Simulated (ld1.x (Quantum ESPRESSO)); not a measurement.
Pseudopotential generation for Ra

- system: radium (Ra, Z = 88), core [Rn], reference valence 6d0 7s2 7p0, valence charge 2.
- method: PAW potential, LDA (PZ), scalar-relativistic, made with ld1.x (Quantum ESPRESSO) 7.5

Outcome:

- outcome: ended with an error
- hardware: 1 CPU thread, shared host

Diagnosis:

The generator stopped with the message “new_paw_hamiltonian: negative rho”. In words: the spherical valence density built from the smooth waves and the augmentation charge turned negative at some radius.

Input:
```
 &input
   title='Ra', zed=88., rel=1, dft='PZ', iswitch=3,
   config='[Rn] 6d0 7s2 7p0',
   nld=3, rlderiv=5.05, eminld=-2.0, emaxld=5.0, deld=0.02
 /
 &inputp
   pseudotype=3, lpaw=.true., tm=.true., lloc=-1, rcloc=2.90,
   nlcc=.true., new_core_ps=.true.,
   which_augfun='BESSEL', rmatch_augfun=2.70,
   file_pseudopw='Ra.UPF', file_wfcaegen='ae.wfc', file_wfcncgen='nc.wfc', file_beta='beta', file_chi='chi', file_wfcusgen='us.wfc'
 /
6
7S  1  0   2.00   0.00  2.55  3.40  0.0
7S  1  0   0.00   0.30  2.55  3.40  0.0
7P  2  1   0.00   0.00  4.05  4.35  0.0
7P  2  1   0.00   0.25  4.05  4.35  0.0
6D  3  2   0.00   0.00  3.90  4.65  0.0
6D  3  2   0.00   0.55  3.90  4.65  0.0
 &test
   configts(1)='6d0 7s2 7p0'
 /
```

Launched with:
```bash
ld1.x < Ra.in > Ra.out
```

Log:
```
     Program LD1 v.7.5
     --------------------------- All-electron run ----------------------------

     Ra
     scalar relativistic calculation

     atomic number is 88.00
     dft =PZ   lsd =0 sic =0 latt =0  beta=0.20 tr2=1.0E-14
     Exchange-correlation= PZ
                           (   1   1   0   0   0   0   0)
     mesh =1287 r(mesh) =  99.25211 a.u. xmin = -7.00 dx = 0.01250
     1 Ry =  13.60569312 eV, c = 137.03599908

     n l     nl                  e(Ry)          e(Ha)          e(eV)
     1 0     1S 1( 2.00)     -7656.0009     -3828.0005   -104165.1991
     2 0     2S 1( 2.00)     -1407.0874      -703.5437    -19144.3999
     2 1     2P 1( 6.00)     -1185.4931      -592.7465    -16129.4553
     3 0     3S 1( 2.00)      -349.0066      -174.5033     -4748.4769
     3 1     3P 1( 6.00)      -286.7930      -143.3965     -3902.0179
     4 0     4S 1( 2.00)       -85.5605       -42.7803     -1164.1099
     4 1     4P 1( 6.00)       -65.2102       -32.6051      -887.2294
     3 2     3D 1(10.00)      -229.1584      -114.5792     -3117.8588
     5 0     5S 1( 2.00)       -17.8274        -8.9137      -242.5537
     5 1     5P 1( 6.00)       -11.7305        -5.8652      -159.6014
     4 2     4D 1(10.00)       -43.5158       -21.7579      -592.0621
     6 0     6S 1( 2.00)        -2.5859        -1.2930       -35.1835
     5 2     5D 1(10.00)        -5.0897        -2.5449       -69.2490
     4 3     4F 1(14.00)       -20.0505       -10.0253      -272.8013
     6 1     6P 1( 6.00)        -1.2276        -0.6138       -16.7022
     6 2     6D 1( 0.00)        -0.1056        -0.0528        -1.4373
     7 0     7S 1( 2.00)        -0.2517        -0.1259        -3.4250
     7 1     7P 1( 0.00)        -0.0778        -0.0389        -1.0579

     final scf error:  6.9E-15 reached in  29 iterations

     Etot =  -49923.076262 Ry,  -24961.538131 Ha, -679238.055376 eV

     Ekin =   57747.477707 Ry,   28873.738853 Ha,  785694.460308 eV
     Encl = -125626.570971 Ry,  -62813.285486 Ha,-1709236.572727 eV
     Eh   =   18803.192817 Ry,    9401.596409 Ha,  255830.471202 eV
     Exc  =    -847.175815 Ry,    -423.587907 Ha,  -11526.414159 eV

     normalization and overlap integrals

     s(1S/1S) =  1.000000  <r> =   0.0146  <r2> =    0.0003  r(max) =   0.0087
     s(2S/2S) =  1.000000  <r> =   0.0612  <r2> =    0.0045  r(max) =   0.0516
     s(2P/2P) =  1.000000  <r> =   0.0564  <r2> =    0.0039  r(max) =   0.0438
     s(3S/3S) =  1.000000  <r> =   0.1579  <r2> =    0.0285  r(max) =   0.1455
     s(3P/3P) =  1.000000  <r> =   0.1612  <r2> =    0.0301  r(max) =   0.1474
     s(4S/4S) =  1.000000  <r> =   0.3440  <r2> =    0.1335  r(max) =   0.3239
     s(4P/4P) =  1.000000  <r> =   0.3690  <r2> =    0.1546  r(max) =   0.3448
     s(3D/3D) =  1.000000  <r> =   0.1463  <r2> =    0.0250  r(max) =   0.1207
     s(5S/5S) =  1.000000  <r> =   0.7309  <r2> =    0.5974  r(max) =   0.6857
     s(5P/5P) =  1.000000  <r> =   0.8254  <r2> =    0.7653  r(max) =   0.7673
     s(4D/4D) =  1.000000  <r> =   0.3845  <r2> =    0.1702  r(max) =   0.3491
     s(6S/6S) =  1.000000  <r> =   1.6708  <r2> =    3.1240  r(max) =   1.5071
     s(5D/5D) =  1.000000  <r> =   0.9962  <r2> =    1.1309  r(max) =   0.8804
     s(4F/4F) =  1.000000  <r> =   0.3877  <r2> =    0.1772  r(max) =   0.3081
     s(6P/6P) =  1.000000  <r> =   2.0968  <r2> =    4.9701  r(max) =   1.8407
     s(6D/6D) =  1.000000  <r> =   4.2233  <r2> =   21.5831  r(max) =   3.0349
     s(7S/7S) =  1.000000  <r> =   4.6760  <r2> =   24.6973  r(max) =   3.9955
     s(7P/7P) =  1.000000  <r> =   6.7720  <r2> =   52.2058  r(max) =   5.7412

     ------------------------ End of All-electron run ------------------------

     --------------------- Generating PAW atomic setup --------------------

      Generating local potential from pseudized AE potential:
      Matching radius rcloc =   2.9000

      Local pseudo, rcloc= 2.923 Estimated cut-off energy=     2.92 Ry

      Computing core charge for nlcc:

       r > 3.23 : true rho core
      Core charge pseudized with two Bessel functions
      Integrated core pseudo-charge :   8.47
      Wfc-us  7S rcutus= 3.396  Estimated cut-off energy=    10.39 Ry
      Wfc-us  7S rcutus= 3.396  Estimated cut-off energy=     4.18 Ry
      Wfc-us  7P rcutus= 4.361  Estimated cut-off energy=     8.85 Ry
      Wfc-us  7P rcutus= 4.361  Estimated cut-off energy=     4.02 Ry
      Wfc-us  6D rcutus= 4.700  Estimated cut-off energy=     5.20 Ry
      Wfc-us  6D rcutus= 4.700  Estimated cut-off energy=     9.68 Ry

     Required augmentation: BESSEL   radius:    2.700000
     Suggested rho cutoff for augmentation:  13.50 Ry

 %%%%%%%%%%%%%%%%%%%%%%%%%%%%%%%%%%%%%%%%%%%%%%%%%%%%%%%%%%%%%%%%%%%%%%%%%%%%%%
     Error in routine new_paw_hamiltonian (1):
     negative rho
 %%%%%%%%%%%%%%%%%%%%%%%%%%%%%%%%%%%%%%%%%%%%%%%%%%%%%%%%%%%%%%%%%%%%%%%%%%%%%%

     stopping ...
```

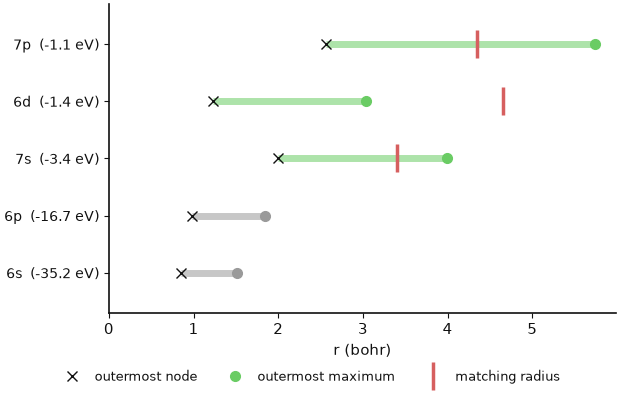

Outer shells of the all-electron reference atom: each bar runs from the outermost node (or the nucleus) to the outermost maximum of u(r); the tick is the radius chosen for the pseudo-wave. Shells without a tick have no pseudo-wave of their own. Levels, nodes and maxima are from ld1.x, scalar-relativistic.

- Radii against the shells: 7s: 3.40 bohr, between node and maximum; 6d: 4.65 bohr, outside the maximum; 7p: 4.35 bohr, between node and maximum.

Time and hardware: the calculation behind this lasted 0.17 s of wall time on one thread (processor not recorded).
